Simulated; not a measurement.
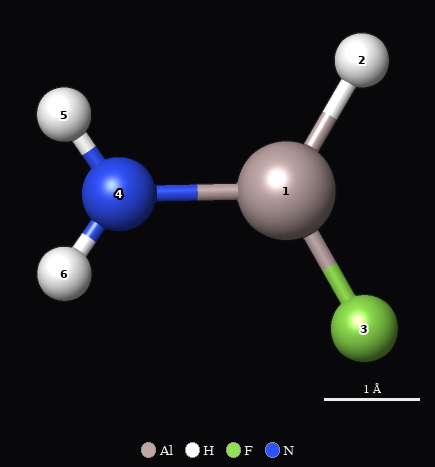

The input geometry (ball-and-stick view, seen on its broad side; atoms are numbered from 1 in the order of the input). Sticks mark near contacts. Bond lengths as drawn: Al–F 1.67 Å, Al–H 1.59 Å, Al–N 1.78 Å and H–N 1.02 Å.

## Molecular dynamics of AlNH3F (part 1 of 3)

- system: AlNH3F
- method: RKS PBE-D4/6-31G*

It belongs to a series of runs on one base structure; here: dynamics from the start. Figures and captions count atoms from 1; the log counts them from 0 in places.

### The input
```yaml
crystal:
  periodic: [false, false, false]
  atoms:
    - { symbol: Al, position_ang: [-0.04908, -0.008885, -0.023352] }
    - { symbol: H, position_ang: [0.00579, -0.415873, 1.513199] }
    - { symbol: F, position_ang: [1.3527, 0.421469, -0.821851] }
    - { symbol: "N", position_ang: [-1.581013, 0.001441, -0.930639] }
    - { symbol: H, position_ang: [-2.479786, -0.248015, -0.519671] }
    - { symbol: H, position_ang: [-1.691211, 0.249864, -1.912685] }
basis:
  gaussian: { orbitals: "6-31G*" }
hamiltonian:
  xc: pbe
  dispersion: d4
md:
  timestep: 1.0
  n_steps: 250
  ensemble: nve
  temperature: 300.0
  initial_velocities: maxwell_boltzmann
  seed: 470815
  masses: [{ species: H, mass: 3.016 }]
```

Launched with:
```bash
dft run input.yaml --threads 1 --pin off --max-ram 2048MiB --backend cpu --events-out ev --progress --plain --runs-dir out
```

### Output
```
Engine: dft, x86_64-unknown-linux-gnu
Functional definition: PBE
  parameter kappa = 0.804
  parameter beta = 0.06672455060314922
  exchange = pbe_x(kappa = kappa, mu = beta*pi^2/3)
  correlation = pbe_c(beta = beta)
648 factors; their error is unknown
mean field evaluation 1: about -10836.3932 eV, gradient 7.3e1 eV
mean field evaluation 2: about -10791.6642 eV, gradient 1.4e2 eV
mean field evaluation 4: about -10845.9823 eV, gradient 1.8e1 eV
mean field evaluation 8: about -10846.4448 eV, gradient 1.4e-1 eV
mean field -10846.44486874 eV, -398.5994969417 hartree, gradient 5.8e-5 eV, S^2 0.000000; 0 other end points of the search recorded, 0 dependent functions left out
the calculation of the forces begins
reference -10846.44491164 eV, -398.5994985183 hartree; 16, 16 occupied and 39, 39 virtual orbitals, 648 factors
md step     0: t =     0.00 fs  T =   300.0 K  F+E_penalty+E_count = -10846.51566526 eV  E_kin = 0.155112 eV  conserved = -10846.36055326 eV  (23 SCF iters)
these checks for a lower state are left out or cut short: starts, cluster_reference, orbital_swaps, neighbouring_geometries, increment
648 factors; their error is unknown
mean field evaluation 16: about -10846.4664 eV, gradient 6.7e-1 eV
mean field -10846.44204562 eV, -398.5993931942 hartree, gradient 1.5e-5 eV, S^2 0.000000; 0 other end points of the search recorded, 0 dependent functions left out
the calculation of the forces begins
reference -10846.44208857 eV, -398.5993947725 hartree; 16, 16 occupied and 39, 39 virtual orbitals, 648 factors
md step     1: t =     1.00 fs  T =   294.4 K  F+E_penalty+E_count = -10846.51267854 eV  E_kin = 0.152206 eV  conserved = -10846.36047277 eV  (28 SCF iters)
[... from here on the SCF iterations and repeated set-up lines of each step are left out, up to the last step ...]
md step     2: t =     2.00 fs  T =   279.2 K  F+E_penalty+E_count = -10846.50465542 eV  E_kin = 0.144359 eV  conserved = -10846.36029629 eV  (27 SCF iters)
md step     3: t =     3.00 fs  T =   259.4 K  F+E_penalty+E_count = -10846.49426987 eV  E_kin = 0.134139 eV  conserved = -10846.36013095 eV  (27 SCF iters)
md step     4: t =     4.00 fs  T =   239.8 K  F+E_penalty+E_count = -10846.48404996 eV  E_kin = 0.123983 eV  conserved = -10846.36006650 eV  (28 SCF iters)
md step     5: t =     5.00 fs  T =   222.2 K  F+E_penalty+E_count = -10846.47500307 eV  E_kin = 0.114888 eV  conserved = -10846.36011535 eV  (27 SCF iters)
md step     6: t =     6.00 fs  T =   205.4 K  F+E_penalty+E_count = -10846.46641339 eV  E_kin = 0.106202 eV  conserved = -10846.36021117 eV  (28 SCF iters)
md step     7: t =     7.00 fs  T =   186.8 K  F+E_penalty+E_count = -10846.45683671 eV  E_kin = 0.096573 eV  conserved = -10846.36026339 eV  (28 SCF iters)
md step     8: t =     8.00 fs  T =   164.9 K  F+E_penalty+E_count = -10846.44548248 eV  E_kin = 0.085264 eV  conserved = -10846.36021877 eV  (29 SCF iters)
md step     9: t =     9.00 fs  T =   141.1 K  F+E_penalty+E_count = -10846.43304257 eV  E_kin = 0.072952 eV  conserved = -10846.36009010 eV  (28 SCF iters)
md step    10: t =    10.00 fs  T =   119.0 K  F+E_penalty+E_count = -10846.42149954 eV  E_kin = 0.061553 eV  conserved = -10846.35994627 eV  (29 SCF iters)
md step    11: t =    11.00 fs  T =   102.9 K  F+E_penalty+E_count = -10846.41306530 eV  E_kin = 0.053194 eV  conserved = -10846.35987096 eV  (28 SCF iters)
md step    12: t =    12.00 fs  T =    94.7 K  F+E_penalty+E_count = -10846.40889406 eV  E_kin = 0.048984 eV  conserved = -10846.35990987 eV  (27 SCF iters)
md step    13: t =    13.00 fs  T =    93.5 K  F+E_penalty+E_count = -10846.40838659 eV  E_kin = 0.048349 eV  conserved = -10846.36003756 eV  (29 SCF iters)
md step    14: t =    14.00 fs  T =    95.6 K  F+E_penalty+E_count = -10846.40958464 eV  E_kin = 0.049413 eV  conserved = -10846.36017116 eV  (28 SCF iters)
md step    15: t =    15.00 fs  T =    97.1 K  F+E_penalty+E_count = -10846.41044081 eV  E_kin = 0.050217 eV  conserved = -10846.36022405 eV  (29 SCF iters)
md step    16: t =    16.00 fs  T =    96.7 K  F+E_penalty+E_count = -10846.41014199 eV  E_kin = 0.049978 eV  conserved = -10846.36016370 eV  (25 SCF iters)
md step    17: t =    17.00 fs  T =    95.9 K  F+E_penalty+E_count = -10846.40960446 eV  E_kin = 0.049569 eV  conserved = -10846.36003517 eV  (29 SCF iters)
md step    18: t =    18.00 fs  T =    98.3 K  F+E_penalty+E_count = -10846.41078079 eV  E_kin = 0.050847 eV  conserved = -10846.35993373 eV  (29 SCF iters)
md step    19: t =    19.00 fs  T =   106.9 K  F+E_penalty+E_count = -10846.41520782 eV  E_kin = 0.055268 eV  conserved = -10846.35993933 eV  (28 SCF iters)
md step    20: t =    20.00 fs  T =   121.3 K  F+E_penalty+E_count = -10846.42279303 eV  E_kin = 0.062734 eV  conserved = -10846.36005889 eV  (28 SCF iters)
md step    21: t =    21.00 fs  T =   138.3 K  F+E_penalty+E_count = -10846.43170481 eV  E_kin = 0.071482 eV  conserved = -10846.36022301 eV  (28 SCF iters)
md step    22: t =    22.00 fs  T =   153.0 K  F+E_penalty+E_count = -10846.43941986 eV  E_kin = 0.079081 eV  conserved = -10846.36033845 eV  (28 SCF iters)
md step    23: t =    23.00 fs  T =   162.1 K  F+E_penalty+E_count = -10846.44415873 eV  E_kin = 0.083811 eV  conserved = -10846.36034764 eV  (28 SCF iters)
md step    24: t =    24.00 fs  T =   165.4 K  F+E_penalty+E_count = -10846.44577687 eV  E_kin = 0.085516 eV  conserved = -10846.36026089 eV  (28 SCF iters)
md step    25: t =    25.00 fs  T =   165.3 K  F+E_penalty+E_count = -10846.44561028 eV  E_kin = 0.085463 eV  conserved = -10846.36014690 eV  (28 SCF iters)
md step    26: t =    26.00 fs  T =   165.0 K  F+E_penalty+E_count = -10846.44541438 eV  E_kin = 0.085324 eV  conserved = -10846.36009079 eV  (28 SCF iters)
md step    27: t =    27.00 fs  T =   166.2 K  F+E_penalty+E_count = -10846.44605288 eV  E_kin = 0.085913 eV  conserved = -10846.36013966 eV  (28 SCF iters)
md step    28: t =    28.00 fs  T =   167.3 K  F+E_penalty+E_count = -10846.44678368 eV  E_kin = 0.086516 eV  conserved = -10846.36026754 eV  (28 SCF iters)
md step    29: t =    29.00 fs  T =   164.9 K  F+E_penalty+E_count = -10846.44566705 eV  E_kin = 0.085279 eV  conserved = -10846.36038826 eV  (28 SCF iters)
md step    30: t =    30.00 fs  T =   155.7 K  F+E_penalty+E_count = -10846.44088983 eV  E_kin = 0.080479 eV  conserved = -10846.36041080 eV  (29 SCF iters)
md step    31: t =    31.00 fs  T =   139.0 K  F+E_penalty+E_count = -10846.43215488 eV  E_kin = 0.071854 eV  conserved = -10846.36030124 eV  (28 SCF iters)
md step    32: t =    32.00 fs  T =   118.1 K  F+E_penalty+E_count = -10846.42118559 eV  E_kin = 0.061074 eV  conserved = -10846.36011198 eV  (28 SCF iters)
md step    33: t =    33.00 fs  T =    98.6 K  F+E_penalty+E_count = -10846.41091370 eV  E_kin = 0.050962 eV  conserved = -10846.35995209 eV  (28 SCF iters, 3 dispersion substeps)
md step    34: t =    34.00 fs  T =    84.9 K  F+E_penalty+E_count = -10846.40380732 eV  E_kin = 0.043894 eV  conserved = -10846.35991380 eV  (24 SCF iters, 3 dispersion substeps)
md step    35: t =    35.00 fs  T =    78.3 K  F+E_penalty+E_count = -10846.40048246 eV  E_kin = 0.040481 eV  conserved = -10846.36000175 eV  (28 SCF iters, 3 dispersion substeps)
md step    36: t =    36.00 fs  T =    76.4 K  F+E_penalty+E_count = -10846.39962794 eV  E_kin = 0.039495 eV  conserved = -10846.36013279 eV  (28 SCF iters, 3 dispersion substeps)
md step    37: t =    37.00 fs  T =    75.5 K  F+E_penalty+E_count = -10846.39926356 eV  E_kin = 0.039062 eV  conserved = -10846.36020121 eV  (28 SCF iters, 3 dispersion substeps)
md step    38: t =    38.00 fs  T =    73.9 K  F+E_penalty+E_count = -10846.39834989 eV  E_kin = 0.038195 eV  conserved = -10846.36015458 eV  (28 SCF iters, 3 dispersion substeps)
md step    39: t =    39.00 fs  T =    72.7 K  F+E_penalty+E_count = -10846.39759664 eV  E_kin = 0.037571 eV  conserved = -10846.36002596 eV  (28 SCF iters, 3 dispersion substeps)
md step    40: t =    40.00 fs  T =    75.5 K  F+E_penalty+E_count = -10846.39896240 eV  E_kin = 0.039053 eV  conserved = -10846.35990917 eV  (28 SCF iters, 3 dispersion substeps)
md step    41: t =    41.00 fs  T =    85.7 K  F+E_penalty+E_count = -10846.40421812 eV  E_kin = 0.044322 eV  conserved = -10846.35989567 eV  (28 SCF iters, 3 dispersion substeps)
md step    42: t =    42.00 fs  T =   103.6 K  F+E_penalty+E_count = -10846.41355137 eV  E_kin = 0.053541 eV  conserved = -10846.36001055 eV  (28 SCF iters, 3 dispersion substeps)
md step    43: t =    43.00 fs  T =   125.7 K  F+E_penalty+E_count = -10846.42518678 eV  E_kin = 0.064994 eV  conserved = -10846.36019319 eV  (28 SCF iters, 3 dispersion substeps)
md step    44: t =    44.00 fs  T =   146.9 K  F+E_penalty+E_count = -10846.43631619 eV  E_kin = 0.075979 eV  conserved = -10846.36033756 eV  (28 SCF iters, 3 dispersion substeps)
md step    45: t =    45.00 fs  T =   163.2 K  F+E_penalty+E_count = -10846.44472257 eV  E_kin = 0.084360 eV  conserved = -10846.36036297 eV  (28 SCF iters, 3 dispersion substeps)
md step    46: t =    46.00 fs  T =   173.6 K  F+E_penalty+E_count = -10846.45001415 eV  E_kin = 0.089747 eV  conserved = -10846.36026749 eV  (28 SCF iters, 3 dispersion substeps)
md step    47: t =    47.00 fs  T =   180.9 K  F+E_penalty+E_count = -10846.45364280 eV  E_kin = 0.093510 eV  conserved = -10846.36013233 eV  (29 SCF iters, 3 dispersion substeps)
md step    48: t =    48.00 fs  T =   188.7 K  F+E_penalty+E_count = -10846.45765721 eV  E_kin = 0.097590 eV  conserved = -10846.36006735 eV  (29 SCF iters, 3 dispersion substeps)
md step    49: t =    49.00 fs  T =   199.0 K  F+E_penalty+E_count = -10846.46303008 eV  E_kin = 0.102900 eV  conserved = -10846.36013034 eV  (28 SCF iters, 3 dispersion substeps)
md step    50: t =    50.00 fs  T =   209.9 K  F+E_penalty+E_count = -10846.46878319 eV  E_kin = 0.108502 eV  conserved = -10846.36028131 eV  (28 SCF iters, 3 dispersion substeps)
md step    51: t =    51.00 fs  T =   216.9 K  F+E_penalty+E_count = -10846.47258351 eV  E_kin = 0.112168 eV  conserved = -10846.36041588 eV  (29 SCF iters, 3 dispersion substeps)
md step    52: t =    52.00 fs  T =   216.4 K  F+E_penalty+E_count = -10846.47233040 eV  E_kin = 0.111887 eV  conserved = -10846.36044334 eV  (24 SCF iters, 3 dispersion substeps)
md step    53: t =    53.00 fs  T =   207.3 K  F+E_penalty+E_count = -10846.46754788 eV  E_kin = 0.107200 eV  conserved = -10846.36034833 eV  (29 SCF iters, 3 dispersion substeps)
md step    54: t =    54.00 fs  T =   192.3 K  F+E_penalty+E_count = -10846.45964455 eV  E_kin = 0.099452 eV  conserved = -10846.36019302 eV  (29 SCF iters, 3 dispersion substeps)
md step    55: t =    55.00 fs  T =   175.8 K  F+E_penalty+E_count = -10846.45096991 eV  E_kin = 0.090897 eV  conserved = -10846.36007302 eV  (28 SCF iters, 3 dispersion substeps)
md step    56: t =    56.00 fs  T =   161.1 K  F+E_penalty+E_count = -10846.44336027 eV  E_kin = 0.083308 eV  conserved = -10846.36005255 eV  (28 SCF iters, 3 dispersion substeps)
md step    57: t =    57.00 fs  T =   149.0 K  F+E_penalty+E_count = -10846.43714712 eV  E_kin = 0.077021 eV  conserved = -10846.36012599 eV  (28 SCF iters, 3 dispersion substeps)
md step    58: t =    58.00 fs  T =   137.3 K  F+E_penalty+E_count = -10846.43122938 eV  E_kin = 0.071003 eV  conserved = -10846.36022665 eV  (29 SCF iters, 3 dispersion substeps)
md step    59: t =    59.00 fs  T =   123.4 K  F+E_penalty+E_count = -10846.42408793 eV  E_kin = 0.063816 eV  conserved = -10846.36027221 eV  (29 SCF iters, 3 dispersion substeps)
md step    60: t =    60.00 fs  T =   106.1 K  F+E_penalty+E_count = -10846.41505065 eV  E_kin = 0.054836 eV  conserved = -10846.36021483 eV  (29 SCF iters, 3 dispersion substeps)
md step    61: t =    61.00 fs  T =    87.0 K  F+E_penalty+E_count = -10846.40502918 eV  E_kin = 0.044959 eV  conserved = -10846.36006969 eV  (29 SCF iters, 3 dispersion substeps)
md step    62: t =    62.00 fs  T =    70.3 K  F+E_penalty+E_count = -10846.39627564 eV  E_kin = 0.036365 eV  conserved = -10846.35991029 eV  (27 SCF iters, 3 dispersion substeps)
md step    63: t =    63.00 fs  T =    60.8 K  F+E_penalty+E_count = -10846.39124500 eV  E_kin = 0.031418 eV  conserved = -10846.35982693 eV  (28 SCF iters, 3 dispersion substeps)
md step    64: t =    64.00 fs  T =    60.6 K  F+E_penalty+E_count = -10846.39121763 eV  E_kin = 0.031351 eV  conserved = -10846.35986617 eV  (27 SCF iters, 3 dispersion substeps)
md step    65: t =    65.00 fs  T =    68.9 K  F+E_penalty+E_count = -10846.39559959 eV  E_kin = 0.035604 eV  conserved = -10846.35999525 eV  (28 SCF iters, 3 dispersion substeps)
md step    66: t =    66.00 fs  T =    81.8 K  F+E_penalty+E_count = -10846.40242284 eV  E_kin = 0.042298 eV  conserved = -10846.36012483 eV  (27 SCF iters, 3 dispersion substeps)
md step    67: t =    67.00 fs  T =    95.8 K  F+E_penalty+E_count = -10846.40969870 eV  E_kin = 0.049524 eV  conserved = -10846.36017445 eV  (27 SCF iters, 3 dispersion substeps)
md step    68: t =    68.00 fs  T =   109.3 K  F+E_penalty+E_count = -10846.41665162 eV  E_kin = 0.056526 eV  conserved = -10846.36012587 eV  (27 SCF iters, 3 dispersion substeps)
md step    69: t =    69.00 fs  T =   123.7 K  F+E_penalty+E_count = -10846.42400010 eV  E_kin = 0.063967 eV  conserved = -10846.36003307 eV  (27 SCF iters, 3 dispersion substeps)
md step    70: t =    70.00 fs  T =   141.5 K  F+E_penalty+E_count = -10846.43313879 eV  E_kin = 0.073157 eV  conserved = -10846.35998228 eV  (25 SCF iters, 3 dispersion substeps)
md step    71: t =    71.00 fs  T =   164.0 K  F+E_penalty+E_count = -10846.44482302 eV  E_kin = 0.084790 eV  conserved = -10846.36003259 eV  (28 SCF iters, 3 dispersion substeps)
md step    72: t =    72.00 fs  T =   189.7 K  F+E_penalty+E_count = -10846.45826845 eV  E_kin = 0.098093 eV  conserved = -10846.36017580 eV  (27 SCF iters, 3 dispersion substeps)
md step    73: t =    73.00 fs  T =   214.6 K  F+E_penalty+E_count = -10846.47127467 eV  E_kin = 0.110931 eV  conserved = -10846.36034346 eV  (28 SCF iters, 3 dispersion substeps)
md step    74: t =    74.00 fs  T =   233.7 K  F+E_penalty+E_count = -10846.48127502 eV  E_kin = 0.120824 eV  conserved = -10846.36045069 eV  (28 SCF iters, 3 dispersion substeps)
md step    75: t =    75.00 fs  T =   244.1 K  F+E_penalty+E_count = -10846.48664537 eV  E_kin = 0.126200 eV  conserved = -10846.36044518 eV  (28 SCF iters, 3 dispersion substeps)
md step    76: t =    76.00 fs  T =   246.0 K  F+E_penalty+E_count = -10846.48750607 eV  E_kin = 0.127169 eV  conserved = -10846.36033738 eV  (26 SCF iters, 3 dispersion substeps)
md step    77: t =    77.00 fs  T =   242.4 K  F+E_penalty+E_count = -10846.48554429 eV  E_kin = 0.125345 eV  conserved = -10846.36019917 eV  (26 SCF iters, 3 dispersion substeps)
md step    78: t =    78.00 fs  T =   237.4 K  F+E_penalty+E_count = -10846.48289245 eV  E_kin = 0.122768 eV  conserved = -10846.36012477 eV  (27 SCF iters, 3 dispersion substeps)
md step    79: t =    79.00 fs  T =   233.1 K  F+E_penalty+E_count = -10846.48069172 eV  E_kin = 0.120527 eV  conserved = -10846.36016505 eV  (27 SCF iters, 3 dispersion substeps)
md step    80: t =    80.00 fs  T =   228.3 K  F+E_penalty+E_count = -10846.47833420 eV  E_kin = 0.118051 eV  conserved = -10846.36028354 eV  (27 SCF iters, 3 dispersion substeps)
md step    81: t =    81.00 fs  T =   219.8 K  F+E_penalty+E_count = -10846.47403230 eV  E_kin = 0.113655 eV  conserved = -10846.36037726 eV  (27 SCF iters, 3 dispersion substeps)
md step    82: t =    82.00 fs  T =   205.1 K  F+E_penalty+E_count = -10846.46638184 eV  E_kin = 0.106028 eV  conserved = -10846.36035401 eV  (27 SCF iters, 3 dispersion substeps)
md step    83: t =    83.00 fs  T =   184.8 K  F+E_penalty+E_count = -10846.45575521 eV  E_kin = 0.095551 eV  conserved = -10846.36020461 eV  (26 SCF iters, 3 dispersion substeps)
md step    84: t =    84.00 fs  T =   163.3 K  F+E_penalty+E_count = -10846.44443731 eV  E_kin = 0.084424 eV  conserved = -10846.36001342 eV  (26 SCF iters, 3 dispersion substeps)
md step    85: t =    85.00 fs  T =   145.9 K  F+E_penalty+E_count = -10846.43534907 eV  E_kin = 0.075452 eV  conserved = -10846.35989721 eV  (26 SCF iters, 3 dispersion substeps)
md step    86: t =    86.00 fs  T =   136.1 K  F+E_penalty+E_count = -10846.43028197 eV  E_kin = 0.070364 eV  conserved = -10846.35991794 eV  (27 SCF iters, 3 dispersion substeps)
md step    87: t =    87.00 fs  T =   133.3 K  F+E_penalty+E_count = -10846.42894955 eV  E_kin = 0.068909 eV  conserved = -10846.36004085 eV  (27 SCF iters, 3 dispersion substeps)
md step    88: t =    88.00 fs  T =   134.1 K  F+E_penalty+E_count = -10846.42949591 eV  E_kin = 0.069328 eV  conserved = -10846.36016798 eV  (27 SCF iters, 3 dispersion substeps)
md step    89: t =    89.00 fs  T =   134.9 K  F+E_penalty+E_count = -10846.42997734 eV  E_kin = 0.069767 eV  conserved = -10846.36021069 eV  (24 SCF iters, 3 dispersion substeps)
md step    90: t =    90.00 fs  T =   134.6 K  F+E_penalty+E_count = -10846.42972517 eV  E_kin = 0.069581 eV  conserved = -10846.36014452 eV  (28 SCF iters, 3 dispersion substeps)
md step    91: t =    91.00 fs  T =   134.8 K  F+E_penalty+E_count = -10846.42972941 eV  E_kin = 0.069709 eV  conserved = -10846.36002087 eV  (28 SCF iters, 3 dispersion substeps)
md step    92: t =    92.00 fs  T =   139.1 K  F+E_penalty+E_count = -10846.43185010 eV  E_kin = 0.071915 eV  conserved = -10846.35993512 eV  (29 SCF iters, 3 dispersion substeps)
md step    93: t =    93.00 fs  T =   149.7 K  F+E_penalty+E_count = -10846.43735682 eV  E_kin = 0.077392 eV  conserved = -10846.35996469 eV  (28 SCF iters, 3 dispersion substeps)
md step    94: t =    94.00 fs  T =   165.6 K  F+E_penalty+E_count = -10846.44575846 eV  E_kin = 0.085647 eV  conserved = -10846.36011117 eV  (28 SCF iters, 3 dispersion substeps)
md step    95: t =    95.00 fs  T =   182.8 K  F+E_penalty+E_count = -10846.45479214 eV  E_kin = 0.094499 eV  conserved = -10846.36029332 eV  (28 SCF iters, 3 dispersion substeps)
md step    96: t =    96.00 fs  T =   195.8 K  F+E_penalty+E_count = -10846.46166115 eV  E_kin = 0.101258 eV  conserved = -10846.36040352 eV  (28 SCF iters, 3 dispersion substeps)
md step    97: t =    97.00 fs  T =   201.7 K  F+E_penalty+E_count = -10846.46467079 eV  E_kin = 0.104287 eV  conserved = -10846.36038403 eV  (28 SCF iters, 3 dispersion substeps)
md step    98: t =    98.00 fs  T =   200.8 K  F+E_penalty+E_count = -10846.46410043 eV  E_kin = 0.103832 eV  conserved = -10846.36026802 eV  (28 SCF iters, 3 dispersion substeps)
md step    99: t =    99.00 fs  T =   196.4 K  F+E_penalty+E_count = -10846.46170296 eV  E_kin = 0.101551 eV  conserved = -10846.36015246 eV  (28 SCF iters, 3 dispersion substeps)
md step   100: t =   100.00 fs  T =   191.7 K  F+E_penalty+E_count = -10846.45923004 eV  E_kin = 0.099104 eV  conserved = -10846.36012562 eV  (28 SCF iters, 3 dispersion substeps)
md step   101: t =   101.00 fs  T =   187.4 K  F+E_penalty+E_count = -10846.45708891 eV  E_kin = 0.096887 eV  conserved = -10846.36020172 eV  (28 SCF iters, 3 dispersion substeps)
md step   102: t =   102.00 fs  T =   181.4 K  F+E_penalty+E_count = -10846.45410792 eV  E_kin = 0.093791 eV  conserved = -10846.36031737 eV  (29 SCF iters, 3 dispersion substeps)
```

Timing: the PBE-D4/6-31G* dynamics run behind this (6 atoms in its input) took 3.4 min of wall time on one thread of Intel Xeon Platinum 8488C (Sapphire Rapids), with a peak memory of 0.12 GiB. The host was shared, so the time is rough. The program was a development build.
